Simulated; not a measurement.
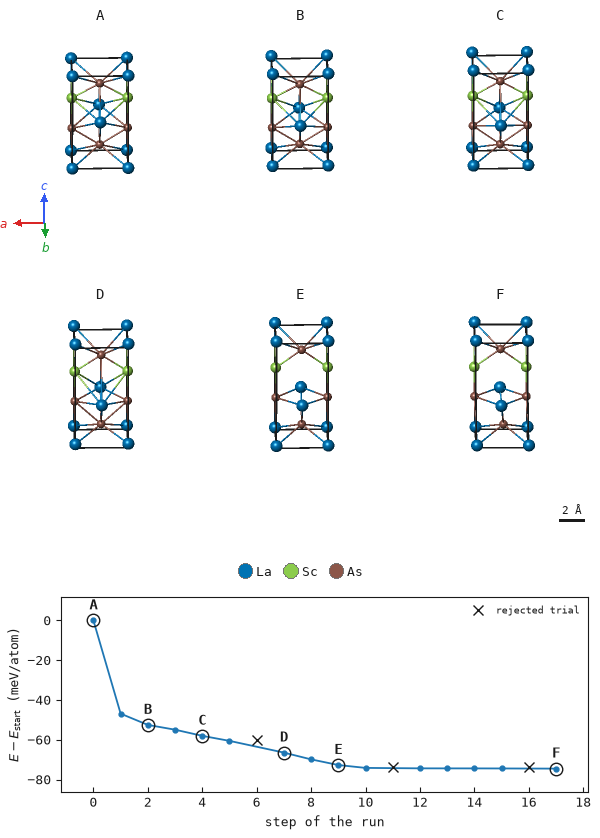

Frames of a relaxation of crystalline La$_{2}$ScAs$_{3}$ (built on the Y2Cu3Si-25 type type), marked on the history of the run. Style: ball-and-stick. Shown: the cell of the calculation, from a free direction.

Computed with DFT, PBEsol, plane waves, PAW. Set-up: plane-wave cutoff 420 eV; k-point mesh 6 × 6 × 4; occupations fermi dirac; smearing width 0.03 eV; no spin polarisation; cell and atoms relaxed; force threshold 0.01 eV/Å; at most 120 steps.

Question: What happens along the run?

Answer: The run was cut off at its time limit before the relaxation converged, so the last structure is only a point on the way. A La atom moves most relative to the cell: 0.91 Å along −c. By element the largest moves are La 0.91 Å, As 0.56 Å, Sc 0.16 Å. The volume changes by +8.5 %, with a 4.549 → 4.230 Å (−7.0 %), b 3.994 → 4.110 Å (+2.9 %), c 8.074 → 9.157 Å (+13.4 %), β 90.1° → 88.9°. Among the contacts that change: As–La 3.307 → 4.640 Å, As–As 2.699 → 3.405 Å, As–La 3.395 → 4.047 Å, La–Sc 3.322 → 3.965 Å. Among the angles between lasting bonds that change: As–La–As 134.5° → 179.3°, La–As–La 134.5° → 179.3°, As–La–As 92.7° → 120.9°. The space group stays Pm (No. 6). Over 14 accepted moves (17 points after the start) the energy falls by 74.5 meV per atom. Largest force component: 1 eV/Å at the start, 0.081 eV/Å at the end. The pressure goes from −1.11 to 0.00 GPa. The line search rejected the trial steps at points 6, 11, 16 of the run. Cost: 9.3 min on 2 threads of Arm Neoverse V1, with other jobs on the host, peak memory 0.6 GiB. From step 0 to 2: a La atom moves most (0.28 Å), volume −0.3 %, energy −52.5 meV per atom. From step 2 to 4: a La atom moves most (0.11 Å), volume +1.5 %, energy −5.5 meV per atom. From step 4 to 7: a La atom moves most (0.22 Å), volume +3.2 %, energy −8.4 meV per atom. From step 7 to 9: an As atom moves most (0.19 Å), volume +3.9 %, energy −6.3 meV per atom. From step 9 to 17: an As atom moves most (0.16 Å), energy −1.8 meV per atom.

```csv
step,"E − E(0), meV/atom","largest force component, eV/Å","pressure, GPa","volume, Å³/atom",note
0,0.00,1.0179,-1.11,24.449,
1,-46.87,0.3672,0.69,24.122,
2,-52.53,0.1400,0.36,24.384,
3,-54.93,0.1573,-0.35,24.621,
4,-58.03,0.1208,-0.09,24.748,
5,-60.56,0.1644,0.39,25.025,
6,-59.88,0.6403,1.42,25.564,rejected
7,-66.46,0.1807,0.04,25.550,
8,-69.86,0.2874,0.58,25.841,
9,-72.71,0.2356,-0.45,26.536,
10,-74.15,0.0368,-0.05,26.526,
11,-73.91,0.0891,0.02,26.358,rejected
12,-74.38,0.0214,0.00,26.454,
13,-74.39,0.0057,0.01,26.463,
14,-74.40,0.0162,0.00,26.485,
15,-74.43,0.0444,0.00,26.532,
16,-73.66,0.1076,0.06,26.715,rejected
17,-74.51,0.0807,0.00,26.531,
```
